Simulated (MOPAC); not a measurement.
# CaSe at PM7: moving one setting at a time

Which settings matter? One reference run, then one change at a time; some changes are unwise on purpose.

Program: MOPAC 23.2.5. Level of theory: PM7, atoms fixed, no spin polarisation. These are calculated values, not measurements.

## (1) The structure to begin with

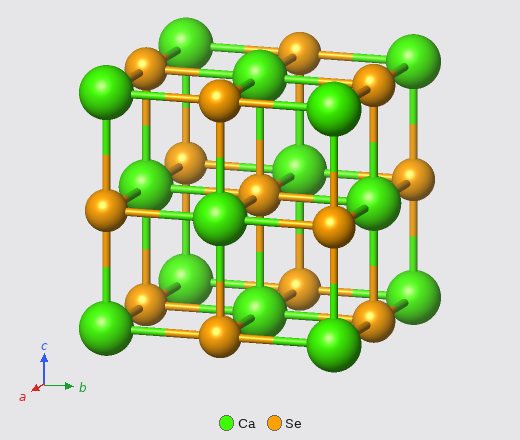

The starting structure, seen slightly off an axis (calcium green, selenium orange). Atoms on the faces are drawn again on the opposite ones. The cell drawn here is the conventional one.

Structure file:

```cif
data_structure
_symmetry_space_group_name_H-M 'P 1'
_symmetry_Int_Tables_number 1
_cell_length_a 4.1967
_cell_length_b 4.1967
_cell_length_c 4.1967
_cell_angle_alpha 60.000
_cell_angle_beta 60.000
_cell_angle_gamma 60.000
_cell_volume 52.27
loop_
_atom_site_label
_atom_site_type_symbol
_atom_site_fract_x
_atom_site_fract_y
_atom_site_fract_z
_atom_site_occupancy
Ca1 Ca 0.00000 0.00000 0.00000 1
Se1 Se 0.50000 0.50000 0.50000 1
```

The structure type (rocksalt) is imposed and need not be the compound's stable one.

## (2) The reference run

The gap of PM6 and PM7 is a difference of Hartree-Fock-like orbital energies, with no screening; it often comes out too large, and it hangs on the parameters.

File run.mop:

```
PM7 1SCF GRADIENTS AUX(PRECISION=6) THREADS=1
crystal as a cluster of 2x2x2 conventional cells

Ca 5.935070 1 0.000000 1 0.000000 1
Se 8.902605 1 2.967535 1 2.967535 1
Ca 8.902605 1 2.967535 1 0.000000 1
Se 0.000000 1 5.935070 1 2.967535 1
Ca 8.902605 1 0.000000 1 2.967535 1
Se 0.000000 1 2.967535 1 5.935070 1
Ca 0.000000 1 0.000000 1 0.000000 1
Se 2.967535 1 2.967535 1 2.967535 1
Ca 2.967535 1 2.967535 1 0.000000 1
Se 5.935070 1 5.935070 1 2.967535 1
Ca 5.935070 1 5.935070 1 0.000000 1
Se 8.902605 1 8.902605 1 2.967535 1
Ca 8.902605 1 8.902605 1 0.000000 1
Se 0.000000 1 0.000000 1 2.967535 1
Ca 2.967535 1 0.000000 1 2.967535 1
Se 5.935070 1 2.967535 1 5.935070 1
Ca 5.935070 1 2.967535 1 2.967535 1
Se 8.902605 1 5.935070 1 5.935070 1
Ca 8.902605 1 5.935070 1 2.967535 1
Se 0.000000 1 8.902605 1 5.935070 1
Ca 5.935070 1 0.000000 1 5.935070 1
Se 8.902605 1 2.967535 1 8.902605 1
Ca 8.902605 1 2.967535 1 5.935070 1
Se 0.000000 1 5.935070 1 8.902605 1
Ca 8.902605 1 0.000000 1 8.902605 1
Se 0.000000 1 2.967535 1 0.000000 1
Ca 0.000000 1 5.935070 1 0.000000 1
Se 2.967535 1 8.902605 1 2.967535 1
Ca 2.967535 1 8.902605 1 0.000000 1
Se 5.935070 1 0.000000 1 2.967535 1
Ca 0.000000 1 2.967535 1 2.967535 1
Se 2.967535 1 5.935070 1 5.935070 1
Ca 2.967535 1 5.935070 1 2.967535 1
Se 5.935070 1 8.902605 1 5.935070 1
Ca 5.935070 1 8.902605 1 2.967535 1
Se 8.902605 1 0.000000 1 5.935070 1
Ca 0.000000 1 0.000000 1 5.935070 1
Se 2.967535 1 2.967535 1 8.902605 1
Ca 2.967535 1 2.967535 1 5.935070 1
Se 5.935070 1 5.935070 1 8.902605 1
Ca 5.935070 1 5.935070 1 5.935070 1
Se 8.902605 1 8.902605 1 8.902605 1
Ca 8.902605 1 8.902605 1 5.935070 1
Se 0.000000 1 0.000000 1 8.902605 1
Ca 2.967535 1 0.000000 1 8.902605 1
Se 5.935070 1 2.967535 1 0.000000 1
Ca 5.935070 1 2.967535 1 8.902605 1
Se 8.902605 1 5.935070 1 0.000000 1
Ca 8.902605 1 5.935070 1 8.902605 1
Se 0.000000 1 8.902605 1 0.000000 1
Ca 0.000000 1 8.902605 1 2.967535 1
Se 2.967535 1 0.000000 1 5.935070 1
Ca 0.000000 1 5.935070 1 5.935070 1
Se 2.967535 1 8.902605 1 8.902605 1
Ca 2.967535 1 8.902605 1 5.935070 1
Se 5.935070 1 0.000000 1 8.902605 1
Ca 0.000000 1 2.967535 1 8.902605 1
Se 2.967535 1 5.935070 1 0.000000 1
Ca 2.967535 1 5.935070 1 8.902605 1
Se 5.935070 1 8.902605 1 0.000000 1
Ca 5.935070 1 8.902605 1 8.902605 1
Se 8.902605 1 0.000000 1 0.000000 1
Ca 0.000000 1 8.902605 1 8.902605 1
Se 2.967535 1 0.000000 1 0.000000 1
Tv 11.870140 1 0.000000 1 0.000000 1
Tv 0.000000 1 11.870140 1 0.000000 1
Tv 0.000000 1 0.000000 1 11.870140 1
```

On the command line:

```
> mopac run.mop
```

Output, shortened:

```text
[...]
           Empirical Formula: Ca32 Se32  =    64 atoms
[...]
     SCF FIELD WAS ACHIEVED
[...]
                                                       MOPAC v23.2.5 Linux
          FINAL HEAT OF FORMATION =       4279.36524 KCAL/MOL =   17904.86415 KJ/MOL
          H.o.F. per unit cell    =        133.73016 KCAL, for 32 unit cells, unit cell = Ca1 Se1
          GRADIENT NORM           =       2272.98910          =       284.12364 PER ATOM
          IONIZATION POTENTIAL    =         10.517950 EV
          HOMO LUMO ENERGIES (EV) =        -10.518-10.518
          NO. OF FILLED LEVELS    =        128
          MOLECULAR WEIGHT        =       3809.2800         POINT GROUP:  Td
          VOLUME OF UNIT CELL     =       1672.505 CUBIC ANGSTROMS
          DENSITY                 =          3.782 GRAMS/CC
                              A   =         11.870 ANGSTROMS
                              B   =         11.870 ANGSTROMS
                              C   =         11.870 ANGSTROMS
[...]
                             CARTESIAN COORDINATES
   1   Ca        5.935070000     0.000000000     0.000000000
   2   Se        8.902605000     2.967535000     2.967535000
   3   Ca        8.902605000     2.967535000     0.000000000
   4   Se        0.000000000     5.935070000     2.967535000
   5   Ca        8.902605000     0.000000000     2.967535000
   6   Se        0.000000000     2.967535000     5.935070000
   7   Ca        0.000000000     0.000000000     0.000000000
   8   Se        2.967535000     2.967535000     2.967535000
   9   Ca        2.967535000     2.967535000     0.000000000
  10   Se        5.935070000     5.935070000     2.967535000
  11   Ca        5.935070000     5.935070000     0.000000000
  12   Se        8.902605000     8.902605000     2.967535000
  13   Ca        8.902605000     8.902605000     0.000000000
[...]
              NET ATOMIC CHARGES AND DIPOLE CONTRIBUTIONS
  ATOM NO.   TYPE          CHARGE      No. of ELECS.   s-Pop       p-Pop
    1         Ca           1.339162        0.6608     0.63578     0.02506
    2         Se          -1.338720        7.3387     1.94941     5.38931
    3         Ca           1.339161        0.6608     0.63578     0.02506
    4         Se          -1.338898        7.3389     1.94954     5.38936
    5         Ca           1.339159        0.6608     0.63578     0.02506
    6         Se          -1.338897        7.3389     1.94954     5.38935
    7         Ca           1.339016        0.6610     0.63594     0.02505
    8         Se          -1.338868        7.3389     1.94948     5.38939
    9         Ca           1.339017        0.6610     0.63593     0.02505
   10         Se          -1.338867        7.3389     1.94948     5.38939
   11         Ca           1.339014        0.6610     0.63594     0.02505
   12         Se          -1.338868        7.3389     1.94948     5.38939
[...]
 * JOB ENDED NORMALLY *
[...]
```

Wall time 3.3 s (1 thread of Intel Xeon Platinum 8259CL at 2.50GHz (Skylake/Cascade Lake), shared host); peak memory 0.023 GiB.

No gap. The 64 atoms of the cluster fold only a few k-points onto the zone centre, so gap and energy may not be converged in the cluster's size. The state is unphysical (a heat of formation of +67 kcal/mol an atom), so these numbers say nothing of the crystal.

## (3) Change: method = PM6-D3H4

Edit run.mop of step 2 so:

```diff
@@ -1,2 +1,2 @@
-PM7 1SCF GRADIENTS AUX(PRECISION=6) THREADS=1
+PM6-D3H4 1SCF GRADIENTS AUX(PRECISION=6) THREADS=1
 crystal as a cluster of 2x2x2 conventional cells
```

On the command line:

```
> mopac run.mop
```

Output, shortened:

```text
[...]
           Empirical Formula: Ca32 Se32  =    64 atoms
[...]
     SCF FIELD WAS ACHIEVED
[...]
                                                       MOPAC v23.2.5 Linux
          FINAL HEAT OF FORMATION =      -2296.13692 KCAL/MOL =   -9607.03689 KJ/MOL
          H.o.F. per unit cell    =        -71.75428 KCAL, for 32 unit cells, unit cell = Ca1 Se1
          GRADIENT NORM           =        225.31063          =       28.16383 PER ATOM
          IONIZATION POTENTIAL    =          7.701972 EV
          HOMO LUMO ENERGIES (EV) =         -7.702 -6.731
          NO. OF FILLED LEVELS    =        128
          MOLECULAR WEIGHT        =       3809.2800         POINT GROUP:  Td
          VOLUME OF UNIT CELL     =       1672.505 CUBIC ANGSTROMS
          DENSITY                 =          3.782 GRAMS/CC
                              A   =         11.870 ANGSTROMS
                              B   =         11.870 ANGSTROMS
                              C   =         11.870 ANGSTROMS
[...]
              NET ATOMIC CHARGES AND DIPOLE CONTRIBUTIONS
  ATOM NO.   TYPE          CHARGE      No. of ELECS.   s-Pop       p-Pop
    1         Ca           0.924918        1.0751     0.56342     0.51166
    2         Se          -0.921417        6.9214     1.99794     4.92347
    3         Ca           0.925122        1.0749     0.56333     0.51155
    4         Se          -0.921156        6.9212     1.99794     4.92321
    5         Ca           0.925118        1.0749     0.56334     0.51154
    6         Se          -0.921015        6.9210     1.99795     4.92307
    7         Ca           0.925041        1.0750     0.56340     0.51156
    8         Se          -0.923779        6.9238     1.99795     4.92583
    9         Ca           0.925053        1.0749     0.56338     0.51157
   10         Se          -0.923797        6.9238     1.99795     4.92585
   11         Ca           0.924997        1.0750     0.56342     0.51158
   12         Se          -0.923805        6.9238     1.99795     4.92586
[...]
 * JOB ENDED NORMALLY *
[...]
```

Run time: 3 s. Hardware: 1 thread of Intel Xeon Platinum 8259CL at 2.50GHz (Skylake/Cascade Lake), shared host; peak memory 0.031 GiB.

Totals of another method or basis aren't compared here.

## (4) Change: method = PM6-ORG

Edit run.mop of step 3 so:

```diff
@@ -1,2 +1,2 @@
-PM6-D3H4 1SCF GRADIENTS AUX(PRECISION=6) THREADS=1
+PM6-ORG 1SCF GRADIENTS AUX(PRECISION=6) THREADS=1
 crystal as a cluster of 2x2x2 conventional cells
```

On the command line:

```
> mopac run.mop
```

Output, shortened:

```text
[...]
           Empirical Formula: Ca32 Se32  =    64 atoms
[...]
     SCF FIELD WAS ACHIEVED
[...]
                                                       MOPAC v23.2.5 Linux
          FINAL HEAT OF FORMATION =     -12068.55948 KCAL/MOL =  -50494.85286 KJ/MOL
          H.o.F. per unit cell    =       -377.14248 KCAL, for 32 unit cells, unit cell = Ca1 Se1
          GRADIENT NORM           =       1052.07377          =       131.50922 PER ATOM
          IONIZATION POTENTIAL    =          6.381445 EV
          HOMO LUMO ENERGIES (EV) =         -6.381 -6.381
          NO. OF FILLED LEVELS    =        128
          MOLECULAR WEIGHT        =       3809.2800         POINT GROUP:  Td
          VOLUME OF UNIT CELL     =       1672.505 CUBIC ANGSTROMS
          DENSITY                 =          3.782 GRAMS/CC
                              A   =         11.870 ANGSTROMS
                              B   =         11.870 ANGSTROMS
                              C   =         11.870 ANGSTROMS
[...]
              NET ATOMIC CHARGES AND DIPOLE CONTRIBUTIONS
  ATOM NO.   TYPE          CHARGE      No. of ELECS.   s-Pop       p-Pop
    1         Ca           0.717308        1.2827     0.56465     0.71804
    2         Se          -0.717178        6.7172     1.81248     4.90469
    3         Ca           0.717312        1.2827     0.56465     0.71804
    4         Se          -0.717186        6.7172     1.81249     4.90470
    5         Ca           0.717312        1.2827     0.56465     0.71804
    6         Se          -0.717186        6.7172     1.81249     4.90470
    7         Ca           0.717310        1.2827     0.56466     0.71803
    8         Se          -0.717267        6.7173     1.81249     4.90477
    9         Ca           0.717310        1.2827     0.56466     0.71803
   10         Se          -0.717267        6.7173     1.81249     4.90477
   11         Ca           0.717310        1.2827     0.56466     0.71803
   12         Se          -0.717267        6.7173     1.81249     4.90477
[...]
 * JOB ENDED NORMALLY *
[...]
```

It took 2.9 s on 1 thread of Intel Xeon Platinum 8259CL at 2.50GHz (Skylake/Cascade Lake), shared host; peak memory 0.03 GiB.

Totals of another method or basis aren't compared here. The state is unphysical (a heat of formation of -189 kcal/mol an atom), so these numbers say nothing of the crystal.

## (5) Change: method = MNDOD

Edit run.mop of step 4 so:

```diff
@@ -1,2 +1,2 @@
-PM6-ORG 1SCF GRADIENTS AUX(PRECISION=6) THREADS=1
+MNDOD 1SCF GRADIENTS AUX(PRECISION=6) THREADS=1
 crystal as a cluster of 2x2x2 conventional cells
```

On the command line:

```
> mopac run.mop
```

Output:

```text
[... start of the log left out ...]
    56        Se          5.9351      0.0000      8.9026
    57        Ca          0.0000      2.9675      8.9026
    58        Se          2.9675      5.9351      0.0000
    59        Ca          2.9675      5.9351      8.9026
    60        Se          5.9351      8.9026      0.0000
    61        Ca          5.9351      8.9026      8.9026
    62        Se          8.9026      0.0000      0.0000
    63        Ca          0.0000      8.9026      8.9026
    64        Se          2.9675      0.0000      0.0000

 DATA ARE NOT AVAILABLE FOR ELEMENT NO. 20
 DATA ARE NOT AVAILABLE FOR ELEMENT NO. 34

          SOME ELEMENTS HAVE BEEN SPECIFIED FOR WHICH
          NO PARAMETERS ARE AVAILABLE.  CALCULATION STOPPED.

          Parameters for some elements are missing

           Empirical Formula: Ca32 Se32  =    64 atoms

 ******************************************************************************
 *                                                                            *
 *     Error and normal termination messages reported in this calculation     *
 *                                                                            *
 * Parameters for some elements are missing                                   *
 * JOB ENDED NORMALLY                                                         *
 *                                                                            *
 ******************************************************************************

 TOTAL JOB TIME:             0.01 SECONDS

 == MOPAC DONE ==
```

Run time: 0.06 s. Hardware: 1 thread of Intel Xeon Platinum 8259CL at 2.50GHz (Skylake/Cascade Lake), shared host; peak memory 0.012 GiB.

The program refused the job: «Parameters for some elements are missing».

## (6) Change: method = PM3

Edit run.mop of step 5 so:

```diff
@@ -1,2 +1,2 @@
-MNDOD 1SCF GRADIENTS AUX(PRECISION=6) THREADS=1
+PM3 1SCF GRADIENTS AUX(PRECISION=6) THREADS=1
 crystal as a cluster of 2x2x2 conventional cells
```

On the command line:

```
> mopac run.mop
```

Output, shortened:

```text
[...]
           Empirical Formula: Ca32 Se32  =    64 atoms
[...]
     SCF FIELD WAS ACHIEVED
[...]
                                                       MOPAC v23.2.5 Linux
          FINAL HEAT OF FORMATION =      68673.12207 KCAL/MOL =  287328.34276 KJ/MOL
          Calculated Heat of Formation is very large, re-run using keyword 'CHECK'
          H.o.F. per unit cell    =       2146.03506 KCAL, for 32 unit cells, unit cell = Ca1 Se1
          GRADIENT NORM           =      12147.82087          =       1518.47761 PER ATOM
          IONIZATION POTENTIAL    =          8.629781 EV
          HOMO LUMO ENERGIES (EV) =         -8.630 -5.233
          NO. OF FILLED LEVELS    =        128
          MOLECULAR WEIGHT        =       3809.2800         POINT GROUP:  Td
          VOLUME OF UNIT CELL     =       1672.505 CUBIC ANGSTROMS
          DENSITY                 =          3.782 GRAMS/CC
[...]
              NET ATOMIC CHARGES AND DIPOLE CONTRIBUTIONS
  ATOM NO.   TYPE          CHARGE      No. of ELECS.   s-Pop       p-Pop
    1         Ca           0.514662        1.4853     0.31948     1.16585
    2         Se          -0.514282        6.5143     1.60410     4.91018
    3         Ca           0.514641        1.4854     0.31941     1.16595
    4         Se          -0.513799        6.5138     1.60429     4.90951
    5         Ca           0.514593        1.4854     0.31934     1.16606
    6         Se          -0.513554        6.5136     1.60447     4.90909
    7         Ca           0.514364        1.4856     0.31942     1.16622
    8         Se          -0.513840        6.5138     1.60416     4.90968
    9         Ca           0.514232        1.4858     0.31942     1.16634
   10         Se          -0.513834        6.5138     1.60409     4.90974
   11         Ca           0.514116        1.4859     0.31946     1.16642
   12         Se          -0.513849        6.5138     1.60416     4.90969
[...]
 * JOB ENDED NORMALLY *
[...]
```

It took 3 s on 1 thread of Intel Xeon Platinum 8259CL at 2.50GHz (Skylake/Cascade Lake), shared host; peak memory 0.025 GiB.

Totals of another method or basis aren't compared here. The state is unphysical (a heat of formation of +1073 kcal/mol an atom), so these numbers say nothing of the crystal.

## (7) Change: method = PM8

Edit run.mop of step 6 so:

```diff
@@ -1,2 +1,2 @@
-PM3 1SCF GRADIENTS AUX(PRECISION=6) THREADS=1
+PM8 1SCF GRADIENTS AUX(PRECISION=6) THREADS=1
 crystal as a cluster of 2x2x2 conventional cells
```

On the command line:

```
> mopac run.mop
```

Output:

```text
[... start of the log left out ...]
    56        Se          5.9351      0.0000      8.9026
    57        Ca          0.0000      2.9675      8.9026
    58        Se          2.9675      5.9351      0.0000
    59        Ca          2.9675      5.9351      8.9026
    60        Se          5.9351      8.9026      0.0000
    61        Ca          5.9351      8.9026      8.9026
    62        Se          8.9026      0.0000      0.0000
    63        Ca          0.0000      8.9026      8.9026
    64        Se          2.9675      0.0000      0.0000

 DATA ARE NOT AVAILABLE FOR ELEMENT NO. 20
 DATA ARE NOT AVAILABLE FOR ELEMENT NO. 34

          SOME ELEMENTS HAVE BEEN SPECIFIED FOR WHICH
          NO PARAMETERS ARE AVAILABLE.  CALCULATION STOPPED.

          Parameters for some elements are missing

           Empirical Formula: Ca32 Se32  =    64 atoms

 ******************************************************************************
 *                                                                            *
 *     Error and normal termination messages reported in this calculation     *
 *                                                                            *
 * Parameters for some elements are missing                                   *
 * JOB ENDED NORMALLY                                                         *
 *                                                                            *
 ******************************************************************************

 TOTAL JOB TIME:             0.00 SECONDS

 == MOPAC DONE ==
```

It took 0.06 s on 1 thread of Intel Xeon Platinum 8259CL at 2.50GHz (Skylake/Cascade Lake), shared host; peak memory 0.012 GiB.

The program refused the job: «Parameters for some elements are missing».

## (8) Change: cluster = 1x1x1

File run.mop:

```
PM7 1SCF GRADIENTS AUX(PRECISION=6) THREADS=1
crystal as a cluster of 1x1x1 conventional cells

Ca 0.000000 1 0.000000 1 0.000000 1
Se 2.967535 1 2.967535 1 2.967535 1
Ca 2.967535 1 2.967535 1 0.000000 1
Se 0.000000 1 0.000000 1 2.967535 1
Ca 2.967535 1 0.000000 1 2.967535 1
Se 0.000000 1 2.967535 1 0.000000 1
Ca 0.000000 1 2.967535 1 2.967535 1
Se 2.967535 1 0.000000 1 0.000000 1
Tv 5.935070 1 0.000000 1 0.000000 1
Tv 0.000000 1 5.935070 1 0.000000 1
Tv 0.000000 1 0.000000 1 5.935070 1
```

On the command line:

```
> mopac run.mop
```

Output:

```text
[... start of the log left out ...]

     1        Ca          0.0000      0.0000      0.0000
     2        Se          2.9675      2.9675      2.9675
     3        Ca          2.9675      2.9675      0.0000
     4        Se          0.0000      0.0000      2.9675
     5        Ca          2.9675      0.0000      2.9675
     6        Se          0.0000      2.9675      0.0000
     7        Ca          0.0000      2.9675      2.9675
     8        Se          2.9675      0.0000      0.0000

 General Reference for PM7:
 "Optimization of Parameters for Semiempirical Methods VI: More Modifications to the
 NDDO Approximations and Re-optimization of Parameters", J. J. P. Stewart, J. Mol. Mod., 1:32, 19 (2013)

           Empirical Formula: Ca4 Se4  =     8 atoms

          Excessive size of lattice vector summation
          To avoid this problem, pack atoms more tightly in the central unit cell (try MAKPOL)
          To over-ride this safety check, add keyword 'GEO-OK'

 ******************************************************************************
 *                                                                            *
 *     Error and normal termination messages reported in this calculation     *
 *                                                                            *
 * Excessive size of lattice vector summation                                 *
 * JOB ENDED NORMALLY                                                         *
 *                                                                            *
 ******************************************************************************

 TOTAL JOB TIME:             0.00 SECONDS

 == MOPAC DONE ==
```

Wall time 0.06 s (1 thread of Intel Xeon Platinum 8259CL at 2.50GHz (Skylake/Cascade Lake), shared host); peak memory 0.012 GiB.

The program refused the job: «Excessive size of lattice vector summation».

## (9) Results

| change | ends | gap (eV) | energy (meV/atom) | pressure (GPa) | time |
| --- | --- | --- | --- | --- | --- |
| none | converged | 0.00 | 0 | – | 3.3 s |
| method = PM6-D3H4 | converged | +0.97 | – | – | 3 s |
| method = PM6-ORG | converged | 0.00 | – | – | 2.9 s |
| method = MNDOD | refused | – | – | – | 0.06 s |
| method = PM3 | converged | +3.40 | – | – | 3 s |
| method = PM8 | refused | – | – | – | 0.06 s |
| cluster = 1x1x1 | refused | – | – | – | 0.06 s |

The first row holds values, the others changes from it. Keys are the program's: temperature in eV (tblite) or K (CP2K), cutoffs in Ry, CUTOFP in Å. 3 of the 6 changes gave no result. The reference state itself is unphysical, so no row gives a property of the crystal; the table shows only how the method answers to its settings.
